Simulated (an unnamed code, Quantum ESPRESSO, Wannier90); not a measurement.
# zigzag graphene ribbon, 6 chains, no spin: Wannier functions and conductance, part 3 of 5

Aim: a Wannier model and the conductance steps that follow from it, for this wire: zigzag graphene ribbon, 6 chains, no spin.

Quantum ESPRESSO 7.5 and Wannier90 3.1.0; plane-wave DFT, PBE, GBRV ultrasoft pseudopotentials.

So far. Step 2 (SCF with pw.x): The run needed 17 iterations to bring the estimated error under 1e-07 Ry; the largest force on any atom, held or free, is 1.71 eV/Å.

**6. Wannier functions and transport**

Level of this step: maximally localised Wannier functions and ballistic conductance; plane-wave DFT, PBE, GBRV ultrasoft pseudopotentials (Wannier90).

After disentangling and localising, transport_mode = bulk builds principal layers from hoppings within dist_cutoff and counts open channels.

wan.win

```
num_wann = 12
num_bands = 43
num_iter = 200
num_print_cycles = 20
conv_tol = 1e-8
conv_window = 5
guiding_centres = true
dis_num_iter = 1500
dis_conv_tol = 1e-8
dis_win_min = -10.5208
dis_win_max = 10.4792
dis_froz_max = -0.7208
dis_froz_min = -3.5208
search_shells = 120
fermi_energy = -1.5208

transport = true
transport_mode = bulk
one_dim_axis = z
dist_cutoff = 17.12
dist_cutoff_mode = one_dim
tran_win_min = -4.0
tran_win_max = 2.0
tran_energy_step = 0.02

bands_plot = true
bands_num_points = 96
begin kpoint_path
G 0.0 0.0 0.0 Z 0.0 0.0 0.5
end kpoint_path

begin projections
C:py
end projections

begin unit_cell_cart
ang
  21.5400000000 0.0000000000 0.0000000000
  0.0000000000 9.0000000000 0.0000000000
  0.0000000000 0.0000000000 2.4595121467
end unit_cell_cart

begin atoms_frac
  H  -0.3142989790 0.0000000000 0.0000000000
  C  -0.2636954500 0.0000000000 0.0000000000
  C  -0.1318477250 0.0000000000 0.0000000000
  C  -0.0659238630 0.0000000000 0.0000000000
  C  0.0659238630 0.0000000000 0.0000000000
  C  0.1318477250 0.0000000000 0.0000000000
  C  0.2636954500 0.0000000000 0.0000000000
  H  0.3142989790 0.0000000000 0.0000000000
  C  -0.2307335190 0.0000000000 0.4999999702
  C  -0.1648096560 0.0000000000 0.4999999702
  C  -0.0329619310 0.0000000000 0.4999999702
  C  0.0329619310 0.0000000000 0.4999999702
  C  0.1648096560 0.0000000000 0.4999999702
  C  0.2307335190 0.0000000000 0.4999999702
end atoms_frac

mp_grid = 1 1 14
begin kpoints
  0.0 0.0 0.0000000000
  0.0 0.0 0.0714285714
  0.0 0.0 0.1428571429
  0.0 0.0 0.2142857143
  0.0 0.0 0.2857142857
  0.0 0.0 0.3571428571
  0.0 0.0 0.4285714286
  0.0 0.0 0.5000000000
  0.0 0.0 0.5714285714
  0.0 0.0 0.6428571429
  0.0 0.0 0.7142857143
  0.0 0.0 0.7857142857
  0.0 0.0 0.8571428571
  0.0 0.0 0.9285714286
end kpoints
```

Command:

```
> OMP_NUM_THREADS=1 wannier90.x wan > wan.run.log
```

The program printed:

```text
[banner, memory and clock lines left out]
+---------------------------------------------------+
             |                                                   |
             |                   WANNIER90                       |
             |                                                   |
             +---------------------------------------------------+
             |                                                   |
             |        Welcome to the Maximally-Localized         |
             |        Generalized Wannier Functions code         |
             |                             |
             |                                                   |
             |                                                   |
             |  Wannier90 Developer Group:                       |
             |    Giovanni Pizzi    (EPFL)                       |
             |    Valerio Vitale    (Cambridge)                  |
             |    David Vanderbilt  (Rutgers University)         |
             |    Nicola Marzari    (EPFL)                       |
             |    Ivo Souza         (Universidad del Pais Vasco) |
             |    Arash A. Mostofi  (Imperial College London)    |
             |    Jonathan R. Yates (University of Oxford)       |
             |                                                   |
             |  For the full list of Wannier90 3.x authors,      |
             |  please check the code documentation and the      |
             |  README on the GitHub page of the code            |
             |                                                   |
             |                                                   |
             |                                                   |
             |  [ref] "Wannier90 as a community code:            |
             |        new features and applications",            |
             |        165902 (2020).                             |
             |            |
             |                                                   |
             |  in any publications arising from the use of      |
             |                                                   |
             |  [ref] "Maximally Localized Generalised Wannier   |
             |         Functions for Composite Energy Bands"     |
             |         N. Marzari and D. Vanderbilt              |
             |         Phys. Rev. B 56 12847 (1997)              |
             |                                                   |
             |  [ref] "Maximally Localized Wannier Functions     |
             |         for Entangled Energy Bands"               |
             |         I. Souza, N. Marzari and D. Vanderbilt    |
             |         Phys. Rev. B 65 035109 (2001)             |
             |                                                   |
             |                                                   |
             | Copyright (c) 1996-2020                           |
             |        The Wannier90 Developer Group and          |
             |        individual contributors                    |
             |                                                   |
             |      Release: 3.1.0        5th March    2020      |
             |                                                   |
             | This program is free software; you can            |
             | redistribute it and/or modify it under the terms  |
             | of the GNU General Public License as published by |
             | the Free Software Foundation; either version 2 of |
             | the License, or (at your option) any later version|
             |                                                   |
             | This program is distributed in the hope that it   |
             | will be useful, but WITHOUT ANY WARRANTY; without |
             | even the implied warranty of MERCHANTABILITY or   |
             | FITNESS FOR A PARTICULAR PURPOSE. See the GNU     |
             | General Public License for more details.          |
             |                                                   |
             | You should have received a copy of the GNU General|
             | Public License along with this program; if not,   |
             | write to the Free Software Foundation, Inc.,      |
             | 675 Mass Ave, Cambridge, MA 02139, USA.           |
             |                                                   |
             +---------------------------------------------------+
             +---------------------------------------------------+

 ******************************************************************************
 * -> Using CODATA 2006 constant values                                       *
 *    (                      *
 * -> Using Bohr value from CODATA                                            *
 ******************************************************************************

 Running in serial (with parallel executable)

                                    ------
                                    SYSTEM
                                    ------

                              Lattice Vectors (Ang)
                    a_1    21.540000   0.000000   0.000000
                    a_2     0.000000   9.000000   0.000000
                    a_3     0.000000   0.000000   2.459512

                   Unit Cell Volume:     476.80102  (Ang^3)

                        Reciprocal-Space Vectors (Ang^-1)
                    b_1     0.291698   0.000000   0.000000
                    b_2     0.000000   0.698132   0.000000
                    b_3     0.000000   0.000000   2.554647

 *----------------------------------------------------------------------------*
 |   Site       Fractional Coordinate          Cartesian Coordinate (Ang)     |
 +----------------------------------------------------------------------------+
 | H    1  -0.31430   0.00000   0.00000   |   -6.77000   0.00000   0.00000    |
 | H    2   0.31430   0.00000   0.00000   |    6.77000   0.00000   0.00000    |
 | C    1  -0.26370   0.00000   0.00000   |   -5.68000   0.00000   0.00000    |
 | C    2  -0.13185   0.00000   0.00000   |   -2.84000   0.00000   0.00000    |
 | C    3  -0.06592   0.00000   0.00000   |   -1.42000   0.00000   0.00000    |
 | C    4   0.06592   0.00000   0.00000   |    1.42000   0.00000   0.00000    |
 | C    5   0.13185   0.00000   0.00000   |    2.84000   0.00000   0.00000    |
 | C    6   0.26370   0.00000   0.00000   |    5.68000   0.00000   0.00000    |
 | C    7  -0.23073   0.00000   0.50000   |   -4.97000   0.00000   1.22976    |
 | C    8  -0.16481   0.00000   0.50000   |   -3.55000   0.00000   1.22976    |
[...]
WF centre and spread    9  ( -0.611395, -0.036325,  1.229757 )     3.17204172
  WF centre and spread   10  (  0.545302,  0.416314,  1.229755 )     3.21674973
  WF centre and spread   11  (  3.674330, -0.460863,  1.229753 )     3.44743909
  WF centre and spread   12  (  4.838791,  0.036724,  1.229754 )     3.29144466
  Sum of centres and spreads ( -0.555139,  0.857986,  7.378532 )    37.15124393

      0     0.372E+02     0.0000000000       37.1512439385       5.78  <-- CONV
        O_D=      0.5881921 O_OD=      9.7232952 O_TOT=     37.1512439 <-- SPRD
 Cycle:      1
  WF centre and spread    1  ( -5.776768,  0.209206,  0.000000 )     2.13957929
  WF centre and spread    2  ( -3.106942,  0.107273,  0.000001 )     3.08772792
  WF centre and spread    3  ( -1.356175,  0.333147,  0.000001 )     3.05005696
  WF centre and spread    4  (  1.296807, -0.036780, -0.000000 )     3.02792187
[...]
Sum of centres and spreads ( -0.617503,  0.853619,  7.378539 )    34.79351806

      1    -0.236E+01     5.9743680140       34.7935180659       5.78  <-- CONV
        O_D=      0.6825516 O_OD=      7.2712099 O_TOT=     34.7935181 <-- SPRD
 Delta: O_D=  0.9435943E-01 O_OD= -0.2452085E+01 O_TOT= -0.2357726E+01 <-- DLTA
 Cycle:     20
[...]
Sum of centres and spreads ( -0.663821,  0.839656,  7.378538 )    32.81368600

     20    -0.238E-02     0.1840393971       32.8136860048       5.80  <-- CONV
        O_D=      0.8335383 O_OD=      5.1403911 O_TOT=     32.8136860 <-- SPRD
 Delta: O_D= -0.5956255E-03 O_OD= -0.1787268E-02 O_TOT= -0.2382893E-02 <-- DLTA
 Cycle:     40
[...]
Sum of centres and spreads ( -0.667664,  0.846980,  7.378538 )    32.79835989

     40    -0.937E-04     0.0326546946       32.7983599017       5.83  <-- CONV
        O_D=      0.8276724 O_OD=      5.1309309 O_TOT=     32.7983599 <-- SPRD
 Delta: O_D= -0.1969914E-03 O_OD=  0.1033047E-03 O_TOT= -0.9368663E-04 <-- DLTA
 Cycle:     60
[...]
Sum of centres and spreads ( -0.667797,  0.847954,  7.378538 )    32.79780647

     60    -0.516E-05     0.0083971109       32.7978064728       5.86  <-- CONV
        O_D=      0.8234802 O_OD=      5.1345697 O_TOT=     32.7978065 <-- SPRD
 Delta: O_D= -0.1709491E-03 O_OD=  0.1657852E-03 O_TOT= -0.5163946E-05 <-- DLTA
 Cycle:     80
[...]
Sum of centres and spreads ( -0.667816,  0.848142,  7.378538 )    32.79777806

     80    -0.226E-06     0.0017496864       32.7977780639       5.89  <-- CONV
        O_D=      0.8227647 O_OD=      5.1352568 O_TOT=     32.7977781 <-- SPRD
 Delta: O_D= -0.1767696E-04 O_OD=  0.1745062E-04 O_TOT= -0.2263338E-06 <-- DLTA
 Cycle:    100
[...]
Sum of centres and spreads ( -0.667795,  0.848186,  7.378538 )    32.79777640

    100    -0.151E-07     0.0004252717       32.7977764046       5.91  <-- CONV
        O_D=      0.8225162 O_OD=      5.1355036 O_TOT=     32.7977764 <-- SPRD
 Delta: O_D= -0.4035355E-05 O_OD=  0.4020218E-05 O_TOT= -0.1513738E-07 <-- DLTA

 Writing checkpoint file wan.chk... done

             <<<     Delta < 1.000E-08  over  5 iterations     >>>
             <<< Wannierisation convergence criteria satisfied >>>

 Final State
[...]
WF centre and spread    5  (  3.034046,  0.017947,  0.000000 )     2.37206773
  WF centre and spread    6  (  5.678809, -0.143571,  0.000000 )     1.90680419
  WF centre and spread    7  ( -5.116366,  0.231054,  1.229757 )     3.36432787
  WF centre and spread    8  ( -3.907529,  0.402272,  1.229756 )     3.00670922
  WF centre and spread    9  ( -0.684505,  0.139690,  1.229756 )     3.32585934
  WF centre and spread   10  (  0.482748,  0.377384,  1.229756 )     2.98823886
  WF centre and spread   11  (  3.822569, -0.607629,  1.229756 )     3.30042180
  WF centre and spread   12  (  4.850721, -0.121098,  1.229756 )     3.22301138
  Sum of centres and spreads ( -0.667791,  0.848190,  7.378538 )    32.79777634

         Spreads (Ang^2)       Omega I      =    26.839756587
        ================       Omega D      =     0.822480299
                               Omega OD     =     5.135539458
    Final Spread (Ang^2)       Omega Total  =    32.797776344

 Writing checkpoint file wan.chk... done

 *---------------------------------------------------------------------------*
 |                               PLOTTING                                    |
 *---------------------------------------------------------------------------*

 Translated centres
    translation centre in fractional coordinate: -0.000000  0.000000  0.214286
  WF centre     1  ( -5.790876,  0.296516,  0.000000 )
  WF centre     2  ( -3.010737, -0.002849,  0.000000 )
  WF centre     3  ( -1.359531,  0.314980, -0.000000 )
  WF centre     4  (  1.332860, -0.056506, -0.000000 )
  WF centre     5  (  3.034046,  0.017947,  0.000000 )
  WF centre     6  (  5.678809, -0.143571,  0.000000 )
  WF centre     7  ( -5.116366,  0.231054,  1.229757 )
  WF centre     8  ( -3.907529,  0.402272,  1.229756 )
  WF centre     9  ( -0.684505,  0.139690,  1.229756 )
  WF centre    10  (  0.482748,  0.377384,  1.229756 )
  WF centre    11  (  3.822569, -0.607629,  1.229756 )
  WF centre    12  (  4.850721, -0.121098,  1.229756 )

 Calculating interpolated band-structure

 *---------------------------------------------------------------------------*
 |                              TRANSPORT                                    |
 *---------------------------------------------------------------------------*

 Calculation of Quantum Conductance and DoS: bulk mode

 Maximum imaginary part of the real-space Hamiltonian:     0.000001

     Maximum real part of the real-space Hamiltonian at each lattice point
            Lattice point R           Max |H_ij(R)|
                  -8                     0.000000
                  -7                     0.004641
                  -6                     0.004641
                  -5                     0.013552
                  -4                     0.029808
                  -3                     0.063932
                  -2                     0.332196
                  -1                     2.363995
                   0                     2.623049
                   1                     2.363995
                   2                     0.332196
                   3                     0.063932
                   4                     0.029808
                   5                     0.013552
                   6                     0.004641
                   7                     0.004641
                   8                     0.000000

 Number of unit cells inside the principal layer:     7
 Number of Wannier Functions inside the principal layer:    84

 Calculating quantum conductance and density of states... done

 All done: wannier90 exiting
[key lines of the parts left out:]
|  Fermi energy (eV)                         :            -1.521             |
```

Read from the output:

```
lead channels at the Fermi level, one spin                                        : 2.999
total spread                                                                      : 32.80 Å²
gauge-invariant spread                                                            : 26.84 Å²
largest misfit to plane-wave levels between mesh points, inside the frozen window : 0.005119 eV
```

Per spin. Quantum conductance of the perfect wire, open channels against energy, zero at the Fermi level:

```csv
energy (eV),"quantum conductance of the perfect wire, open channels"
-4.000,4
-3.500,5
-3.000,5
-2.500,6.00
-2.000,3
-1.500,3.00
-1.020,1
-0.500,1
0.000,3.00
0.500,1
1.000,1
1.500,3.00
2.000,6.00
```

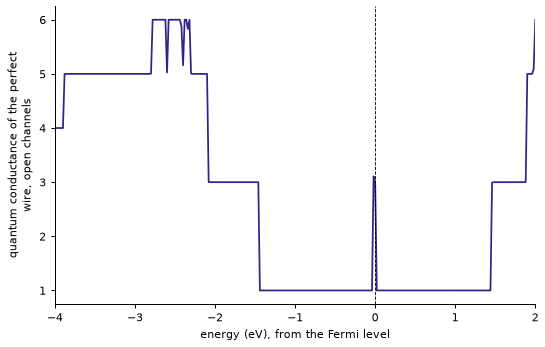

Quantum conductance of the perfect wire, open channels against energy.

Wannier functions:

```csv
no.,x (Å),y (Å),z (Å),spread (Å²)
1,-5.791,0.2965,0,2.317
2,-3.011,-0.002849,0,2.193
3,-1.36,0.315,0,2.582
4,1.333,-0.05651,0,2.218
5,3.034,0.01795,0,2.372
6,5.679,-0.1436,0,1.907
7,-5.116,0.2311,1.23,3.364
8,-3.908,0.4023,1.23,3.007
9,-0.6845,0.1397,1.23,3.326
10,0.4827,0.3774,1.23,2.988
11,3.823,-0.6076,1.23,3.3
12,4.851,-0.1211,1.23,3.223
```

The electronic bands at the labelled points (eV, zero at the Fermi level; # counts the bands kept):

```csv
point,#3,#4,#5,#6,#7,#8,#9,#10
Γ,-6.11,-5.07,-3.88,-2.79,2.26,3.46,3.82,4.14
Z,-2.42,-2.40,-2.30,-0.03,-0.02,1.98,2.15,2.52
```

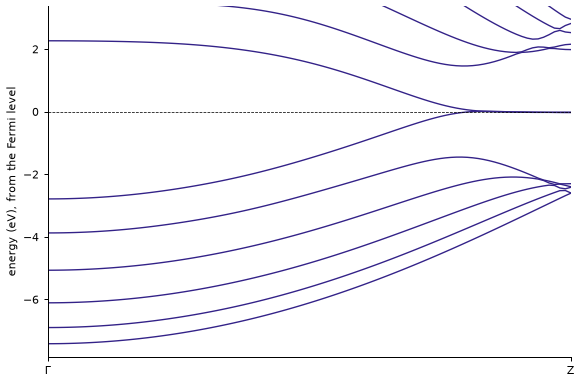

Electronic bands along the path.

Bands and channels are those of the Wannier model: bands that were not projected, and all outside the frozen window, are missing or only approximate.

Disentanglement stopped at its cap on iterations, so these spreads are not final.

**7. Neighbour list from wannier90 -pp, with dist_cutoff = 2.95**

A sensitivity test on the input.

wan_w.win, as its differences from the input of step 6:

```diff
@@ -19,3 +19,3 @@
 one_dim_axis = z
-dist_cutoff = 17.12
+dist_cutoff = 2.95
 dist_cutoff_mode = one_dim
```

Command:

```
> OMP_NUM_THREADS=1 wannier90.x -pp wan_w > wan_w.pp.log
```

**8. Overlaps and projections**

The follow-up step for that run.

wan_w.p2w.in

```
&inputpp
  prefix = 'nscf'
  outdir = './out'
  seedname = 'wan_w'
  write_mmn = .true.
  write_amn = .true.
  write_unk = .false.
/
```

Command:

```
> OMP_NUM_THREADS=1 mpirun -n 2 pw2wannier90.x -in wan_w.p2w.in > wan_w.p2w.out
```

(Continued in part 4 of 5.)

[Logs are printed without paths, hosts, clocks, repeated set-up lines and the standing remarks that a program may print on its own settings, such as how far it seeks lower states.]

[Hosts, paths, dates, database ids (printed as entryN), source tags and the programs' standing remarks are cut or masked in the printed files.]

[Maps of the electrostatic potential energy from the unnamed code leave out the sawtooth potential of an applied field or a dipole correction, so their vacuum need not be flat; planar profiles and work functions include it.]
